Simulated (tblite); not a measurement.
# Run report: CH7ClNSi2, geometry relaxation (part 1 of 2)

- system: CH7ClNSi2, multiplicity 2
- method: GFN2-xTB geometry optimisation, gas phase (tblite 0.8.0)

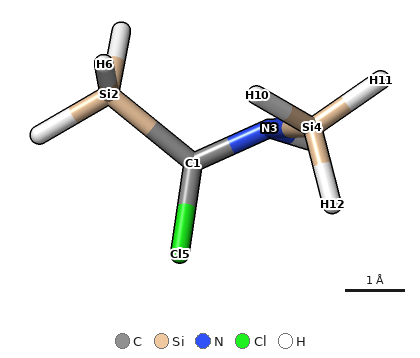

**Figure 1.** The structure as given in the input (stick view, seen at a tilt; atoms are numbered from 1 in the order of the input).

### The input
```
{"job": {"kind": "relax", "xc": "GFN2-xTB", "basis": "xTB"}, "charge": 0, "multiplicity": 2}
C     -1.477433     0.175737    -0.533284
Si    -0.683567     0.711688    -2.110390
N     -0.709813    -0.702371     0.286942
Si     0.296604     0.061901     1.592608
Cl    -2.395228     1.416856     0.311977
H      0.419843     1.540905    -1.831140
H     -0.239255    -0.442852    -2.821933
H     -1.631139     1.414424    -2.892642
H     -1.183273    -1.596543     0.550065
H      1.080879     1.107834     1.014159
H      1.167749    -0.896367     2.159851
H     -0.529059     0.600852     2.603482
```

The first line tells a small driver script what to run in tblite; the rest is the geometry in Å.

Hardware: 1 CPU thread, shared host.

Launched with:
```bash
OMP_NUM_THREADS=1 python <driver script> task.json out
```

### Output
```
step      E/eV     max force
  0    -451.41472    1.885
  1    -451.58970    0.738
  2    -451.65822    0.530
  3    -451.67268    0.592
  4    -451.71067    0.332
  5    -451.72217    0.324
  6    -451.73536    0.247
  7    -451.74655    0.327
  8    -451.75655    0.328
  9    -451.76565    0.266
 10    -451.77449    0.246
 11    -451.78165    0.237
 12    -451.78815    0.238
 13    -451.79477    0.237
 14    -451.80328    0.293
 15    -451.81487    0.333
 16    -451.82897    0.400
 17    -451.84412    0.377
 18    -451.85804    0.359
 19    -451.86810    0.365
 20    -451.85419    1.362
 21    -451.88217    0.240
 22    -451.88923    0.263
 23    -451.91401    0.752
 24    -451.92869    0.346
 25    -451.94363    0.335
 26    -451.96268    0.464
 27    -451.97529    0.406
 28    -451.98619    0.380
 29    -452.00040    0.463
 30    -452.00950    0.301
 31    -452.02025    0.303
 32    -452.02873    0.326
 33    -452.03575    0.391
 34    -452.04143    0.367
 35    -452.04944    0.270
 36    -452.05936    0.243
 37    -452.06697    0.247
 38    -452.07166    0.188
 39    -452.07538    0.314
 40    -452.07889    0.188
 41    -452.08413    0.218
 42    -452.09270    0.182
 43    -452.09870    0.172
 44    -452.10342    0.176
 45    -452.10954    0.224
 46    -452.11944    0.237
 47    -452.13094    0.290
 48    -452.14055    0.313
 49    -452.15190    0.264
 50    -452.15551    0.374
 51    -452.16259    0.232
 52    -452.16772    0.175
 53    -452.17614    0.207
 54    -452.18454    0.204
 55    -452.18994    0.234
 56    -452.19345    0.198
 57    -452.19788    0.155
 58    -452.20016    0.133
 59    -452.20252    0.109
 60    -452.20502    0.147
 61    -452.20836    0.195
 62    -452.21221    0.290
 63    -452.21460    0.143
 64    -452.21651    0.163
 65    -452.21796    0.112
 66    -452.21944    0.132
 67    -452.22058    0.095
 68    -452.22136    0.072
 69    -452.22195    0.074
 70    -452.22253    0.074
 71    -452.22329    0.104
 72    -452.22437    0.118
 73    -452.22582    0.109
 74    -452.22731    0.101
 75    -452.22841    0.073
 76    -452.22912    0.058
 77    -452.22970    0.064
 78    -452.23037    0.069
 79    -452.23116    0.070
 80    -452.23197    0.073
 81    -452.23283    0.067
 82    -452.23361    0.090
 83    -452.23416    0.071
 84    -452.23448    0.048
 85    -452.23466    0.039
 86    -452.23480    0.040
 87    -452.23495    0.038
 88    -452.23510    0.028
 89    -452.23523    0.025
 90    -452.23530    0.017
 91    -452.23534    0.013
 92    -452.23536    0.013
 93    -452.23540    0.017
 94    -452.23546    0.022
 95    -452.23553    0.022
 96    -452.23559    0.018
 97    -452.23564    0.011
 98    -452.23566    0.013
 99    -452.23567    0.011
100    -452.23568    0.008
101    -452.23570    0.009
102    -452.23571    0.011
103    -452.23572    0.011
104    -452.23574    0.008
```

### Trajectory as extended XYZ (Å, eV, eV/Å), 27 frames, from step=0 to step=104
```
12
Properties=species:S:1:pos:R:3:forces:R:3 step=0 energy=-451.41472
C    -1.4774    0.1757   -0.5333    0.5240  -0.9530   1.3780
Si   -0.6836    0.7117   -2.1104   -0.3780  -0.5260  -0.0730
N    -0.7098   -0.7024    0.2869   -0.4040   0.6210   0.6190
Si    0.2966    0.0619    1.5926   -0.9790  -0.6520  -1.4730
Cl   -2.3952    1.4169    0.3120    0.1080  -0.3000  -0.1100
H     0.4198    1.5409   -1.8311    1.1030   0.8430   0.2150
H    -0.2393   -0.4429   -2.8219    0.2340  -0.6860  -0.2900
H    -1.6311    1.4144   -2.8926   -0.7610   0.5620  -0.5060
H    -1.1833   -1.5965    0.5501    0.5190   1.1120  -0.3910
H     1.0809    1.1078    1.0142    0.2610   0.4690  -0.4780
H     1.1677   -0.8964    2.1599    0.4940  -0.9450   0.2330
H    -0.5291    0.6009    2.6035   -0.7210   0.4550   0.8750
12
Properties=species:S:1:pos:R:3:forces:R:3 step=4 energy=-451.71067
C    -1.4523    0.1508   -0.5009    0.1340   0.1190  -0.0980
Si   -0.6915    0.7013   -2.1235    0.1420   0.0610  -0.2030
N    -0.7172   -0.6557    0.3500   -0.0280   0.0340  -0.0150
Si    0.2777    0.0535    1.5910    0.0860   0.1730   0.2690
Cl   -2.3909    1.3873    0.3072   -0.0870   0.0260  -0.0350
H     0.4715    1.5819   -1.8286   -0.2130  -0.1490  -0.1530
H    -0.2228   -0.4994   -2.8377   -0.0810   0.1480   0.1460
H    -1.6848    1.4484   -2.9134    0.1090  -0.1300   0.1910
H    -1.1499   -1.5524    0.5257    0.1770  -0.0580  -0.0320
H     1.0738    1.1182    0.9706   -0.1290  -0.0950  -0.0620
H     1.1667   -0.9627    2.1444   -0.1380  -0.1650  -0.1260
H    -0.5638    0.6208    2.6449    0.0280   0.0360   0.1180
12
Properties=species:S:1:pos:R:3:forces:R:3 step=8 energy=-451.75655
C    -1.4145    0.1704   -0.5077   -0.0210   0.0680   0.1480
Si   -0.6769    0.7054   -2.1498   -0.1440  -0.1050   0.2750
N    -0.7134   -0.6186    0.3835    0.0790   0.0010  -0.0570
Si    0.2809    0.0747    1.6433   -0.1710  -0.1290  -0.1460
Cl   -2.4062    1.3777    0.2918   -0.0250   0.0640  -0.1440
H     0.4618    1.5776   -1.8625    0.1380   0.0980  -0.1230
H    -0.2274   -0.5066   -2.8221    0.0210  -0.0630  -0.0530
H    -1.6945    1.4415   -2.8885   -0.0470  -0.0100  -0.0180
H    -1.0946   -1.5470    0.5060    0.1640   0.0000  -0.0820
H     1.0432    1.1040    0.9378    0.0090   0.0200   0.0940
H     1.1286   -1.0251    2.1062   -0.1270   0.0300  -0.0150
H    -0.5706    0.6381    2.6918    0.1230   0.0260   0.1210
12
Properties=species:S:1:pos:R:3:forces:R:3 step=12 energy=-451.78815
C    -1.3995    0.1989   -0.4860   -0.1510  -0.1130  -0.1020
Si   -0.6819    0.6939   -2.1285    0.1110   0.0800  -0.1940
N    -0.7007   -0.5985    0.3897   -0.1160   0.0010   0.0730
Si    0.2574    0.0760    1.6637    0.0990   0.0700   0.0860
Cl   -2.4276    1.3921    0.2540   -0.0240   0.0770   0.1050
H     0.4720    1.5857   -1.9216    0.0080  -0.0170  -0.0770
H    -0.2314   -0.5156   -2.8149   -0.0190  -0.0210   0.0240
H    -1.7057    1.4260   -2.8669   -0.0470  -0.0330  -0.0060
H    -1.0165   -1.5527    0.4683    0.0280  -0.0720  -0.1630
H     1.0211    1.0956    0.9439    0.0460   0.0530   0.1620
H     1.0701   -1.0631    2.0776   -0.0230   0.0050   0.0860
H    -0.5410    0.6538    2.7506    0.0890  -0.0290   0.0070
12
Properties=species:S:1:pos:R:3:forces:R:3 step=16 energy=-451.82897
C    -1.4384    0.1945   -0.4917    0.1910   0.0890  -0.0790
Si   -0.6699    0.6975   -2.1431   -0.1820  -0.0810   0.0970
N    -0.7375   -0.5729    0.4199   -0.2950   0.0400   0.0320
Si    0.2490    0.0846    1.6986   -0.1880  -0.1610  -0.1920
Cl   -2.4485    1.4322    0.2392    0.2630  -0.1680  -0.0260
H     0.5009    1.5979   -2.0213   -0.1620  -0.1390   0.0040
H    -0.2393   -0.5427   -2.8049   -0.0390   0.1050   0.0820
H    -1.7423    1.3988   -2.8528    0.0880  -0.0580  -0.0040
H    -0.9049   -1.5738    0.3550    0.1730   0.3420  -0.1150
H     1.0229    1.1149    1.0198    0.1350   0.0990   0.0380
H     0.9943   -1.1016    2.0830    0.1310  -0.0790   0.1070
H    -0.4700    0.6627    2.8280   -0.1140   0.0120   0.0560
12
Properties=species:S:1:pos:R:3:forces:R:3 step=20 energy=-451.85419
C    -1.4402    0.2242   -0.5067   -0.0350   0.0300   0.3230
Si   -0.6893    0.6844   -2.1481    0.0980   0.0360  -0.1730
N    -0.8411   -0.5314    0.4728    0.2810  -1.2750  -0.3880
Si    0.2108    0.0733    1.7227    0.2960   0.0800   0.3540
Cl   -2.4131    1.4449    0.2126   -0.1680   0.4070   0.0710
H     0.4894    1.5753   -2.1388   -0.0940  -0.0450   0.1020
H    -0.2579   -0.5578   -2.7727    0.0190  -0.1850  -0.0470
H    -1.7729    1.3562   -2.8402   -0.1080   0.0630  -0.1430
H    -0.7205   -1.5238    0.1859    0.0280   1.0460   0.2180
H     1.0435    1.1417    1.1179   -0.1020  -0.2850   0.1090
H     0.9266   -1.1643    2.1030   -0.0990   0.3080  -0.0920
H    -0.4190    0.6695    2.9214   -0.1160  -0.1790  -0.3330
12
Properties=species:S:1:pos:R:3:forces:R:3 step=24 energy=-451.92869
C    -1.4318    0.2433   -0.4767    0.0520  -0.0720  -0.0430
Si   -0.7102    0.6707   -2.1531   -0.0590  -0.0560  -0.0430
N    -0.8404   -0.5466    0.4865    0.1020   0.0800  -0.1240
Si    0.2218    0.0674    1.7367   -0.1150  -0.0290  -0.1310
Cl   -2.3934    1.4814    0.2207   -0.0810   0.2970   0.1580
H     0.4658    1.5591   -2.1188   -0.0380  -0.0070   0.0540
H    -0.2590   -0.5794   -2.7733   -0.0800  -0.0160   0.0460
H    -1.7839    1.3612   -2.8689    0.0520  -0.0980   0.0140
H    -0.6786   -1.4841    0.1498    0.1500   0.0010  -0.0470
H     1.0488    1.1110    1.1408    0.1380   0.0410  -0.0460
H     0.9369   -1.1366    2.1062    0.1650  -0.1680   0.0740
H    -0.4597    0.6446    2.8799   -0.2870   0.0270   0.0870
12
Properties=species:S:1:pos:R:3:forces:R:3 step=28 energy=-451.98619
C    -1.4229    0.2926   -0.4448   -0.2840   0.0590  -0.0670
Si   -0.7677    0.6309   -2.1604    0.0960   0.0800   0.0640
N    -0.8503   -0.5487    0.4839    0.2140   0.2770  -0.1480
Si    0.2077    0.0464    1.7509    0.0690   0.0280   0.1610
Cl   -2.3371    1.5901    0.2573    0.2260  -0.1890   0.0420
H     0.4052    1.5159   -2.1031    0.0780   0.0560  -0.0250
H    -0.2896   -0.6219   -2.7511   -0.1310  -0.0630   0.0530
H    -1.7997    1.3314   -2.9153   -0.0690  -0.1110   0.0080
H    -0.5206   -1.3865    0.0279   -0.0090  -0.0920  -0.0530
H     1.1003    1.0755    1.2043   -0.0160  -0.0110   0.0320
H     0.9759   -1.1369    2.1384   -0.0930   0.0120  -0.0090
H    -0.5850    0.6031    2.8417   -0.0790  -0.0450  -0.0580
12
Properties=species:S:1:pos:R:3:forces:R:3 step=32 energy=-452.02873
C    -1.4749    0.2939   -0.4563    0.2750  -0.0840   0.0020
Si   -0.7692    0.6347   -2.1597   -0.0850   0.0010  -0.0410
N    -0.7897   -0.5035    0.4359    0.1680  -0.2620  -0.0970
Si    0.2104    0.0463    1.7689   -0.1020   0.0810  -0.1060
Cl   -2.2776    1.6144    0.3034    0.0350   0.0140   0.0730
H     0.4069    1.5172   -2.0998    0.0080  -0.0130  -0.0460
H    -0.3382   -0.6505   -2.7263   -0.0610   0.0370   0.0800
H    -1.8192    1.2881   -2.9306   -0.0270  -0.0200  -0.0140
H    -0.4738   -1.3555   -0.0223   -0.0980   0.2540   0.0960
H     1.1253    1.0680    1.2422   -0.0260   0.0390   0.1110
H     0.9752   -1.1381    2.1579   -0.1270  -0.0020  -0.0100
H    -0.6590    0.5771    2.8165    0.0400  -0.0450  -0.0490
12
Properties=species:S:1:pos:R:3:forces:R:3 step=36 energy=-452.05936
C    -1.4398    0.3192   -0.4463   -0.0460   0.1880  -0.0040
Si   -0.8073    0.6292   -2.1699    0.0670   0.0360  -0.1010
N    -0.7169   -0.4856    0.3942   -0.0520  -0.0820  -0.0700
Si    0.1832    0.0540    1.7820    0.1920  -0.1330   0.0650
Cl   -2.1821    1.6589    0.3538    0.0470  -0.0890   0.0350
H     0.3842    1.4929   -2.1475   -0.0180   0.0050  -0.1060
H    -0.4121   -0.6867   -2.6668    0.0370  -0.0980  -0.0480
H    -1.8648    1.2278   -2.9587   -0.1240   0.0940  -0.0600
H    -0.3489   -1.2655   -0.1311    0.0290  -0.0750   0.1140
H     1.1471    1.0661    1.3512    0.0040   0.1580   0.0640
H     0.9082   -1.1512    2.1722   -0.0460  -0.0590   0.0320
H    -0.7345    0.5329    2.7966   -0.0910   0.0560   0.0790
12
Properties=species:S:1:pos:R:3:forces:R:3 step=40 energy=-452.07889
C    -1.4024    0.3452   -0.4556    0.0920  -0.0470  -0.0020
Si   -0.8105    0.6358   -2.2007   -0.0930  -0.0520   0.0070
N    -0.6977   -0.4851    0.3818    0.1300   0.1360   0.0100
Si    0.1864    0.0484    1.7995   -0.1470   0.0430  -0.0260
Cl   -2.1523    1.6478    0.3748   -0.0270   0.0640   0.0440
H     0.3864    1.4930   -2.2244   -0.0430   0.0020  -0.1280
H    -0.4331   -0.7105   -2.6482    0.0150   0.0360  -0.0760
H    -1.9089    1.2202   -2.9631    0.0610   0.0110   0.0190
H    -0.2946   -1.2463   -0.1498   -0.0560   0.0000   0.1240
H     1.1375    1.1044    1.4121   -0.0680  -0.0760   0.0890
H     0.8413   -1.1953    2.1749    0.0940  -0.0550   0.0660
H    -0.7357    0.5344    2.8284    0.0440  -0.0620  -0.1280
12
Properties=species:S:1:pos:R:3:forces:R:3 step=44 energy=-452.10342
C    -1.3424    0.4002   -0.4548    0.0130  -0.0410   0.0010
Si   -0.8512    0.6215   -2.2373    0.0340   0.0320   0.0590
N    -0.6045   -0.4313    0.3443    0.0400  -0.0880   0.0320
Si    0.1739    0.0287    1.8275    0.0770   0.0040   0.1260
Cl   -2.0733    1.6786    0.4399    0.0330  -0.0130  -0.1720
H     0.3445    1.4754   -2.3521   -0.0320  -0.0160  -0.1280
H    -0.4833   -0.7440   -2.6390   -0.0250   0.0630  -0.0810
H    -1.9569    1.1977   -2.9875   -0.0330  -0.0010   0.0000
H    -0.1977   -1.2036   -0.1655   -0.1300   0.0730  -0.0420
H     1.1205    1.1142    1.5514    0.0690  -0.0310   0.0530
H     0.7934   -1.2371    2.2108    0.0650   0.0540   0.0240
H    -0.8067    0.4917    2.7921   -0.1110  -0.0370   0.1280
12
Properties=species:S:1:pos:R:3:forces:R:3 step=48 energy=-452.14055
C    -1.1966    0.4869   -0.4468   -0.0180   0.0080   0.0090
Si   -0.9281    0.6024   -2.2795    0.1970   0.1340  -0.2040
N    -0.4335   -0.3499    0.3212   -0.1180   0.1190  -0.0140
Si    0.1521   -0.0031    1.9235    0.0100  -0.0500  -0.0350
Cl   -1.9172    1.7501    0.4687    0.0010   0.0660  -0.1890
H     0.2347    1.4221   -2.6710    0.0270   0.0250   0.0420
H    -0.5835   -0.7706   -2.6606   -0.0640  -0.0830  -0.0290
H    -2.0534    1.1513   -3.0240   -0.1560  -0.0530   0.1660
H    -0.0436   -1.0936   -0.2342    0.0780  -0.0890   0.0870
H     1.1133    1.1031    1.8614    0.0430  -0.0370   0.0270
H     0.7322   -1.2907    2.2942    0.0590   0.0460   0.0120
H    -0.9601    0.3839    2.7769   -0.0590  -0.0860   0.1250
```

Run time: the GFN2-xTB geometry optimisation behind this (12 atoms in its input) took 2.3 s of wall time on one thread of Arm Neoverse V2. The machine was shared with other jobs.
